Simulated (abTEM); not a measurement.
# Mn₃ZnC seen along [001] in a scanning transmission electron microscope

Mn₃ZnC, cubic, space group Pm3̄m (No. 221); a = 3.868 Å. Multislice simulation (abTEM) with 200 keV electrons focused to a probe of 25 mrad half-angle, through 31 Å of crystal along [001], with the atoms at rest. The potential is that of free atoms plus the change by bonding from a PBE density from GPAW (a 550 eV cutoff and 6 × 6 × 6 k-points). The annular bright-field detector collects from 12 to 25 mrad. Symbols in the lower left quarter mark the atom columns.

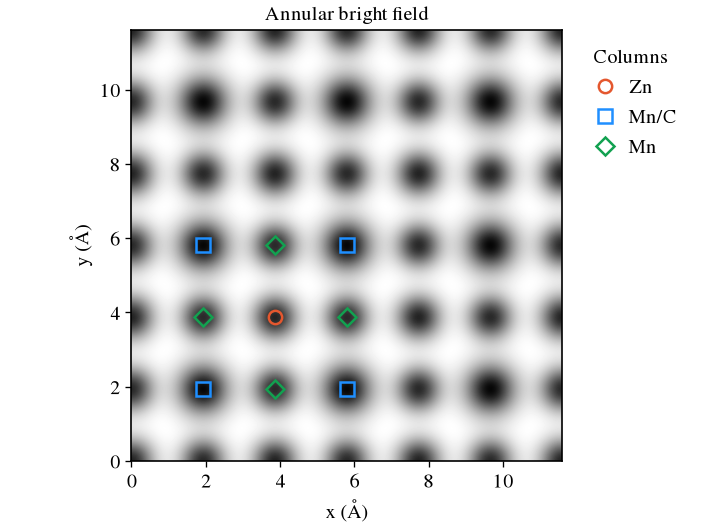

In the annular bright field atoms are dark: the Mn/C column lies about 20 % under the open gap, Zn about 18 % and Mn about 18 %. In the length of one repeat the Mn/C column holds two atoms and the Zn column one.

The run (abTEM, STEM image, Mn3ZnC) took 16 s on 1 thread of Arm Neoverse V1, shared host.
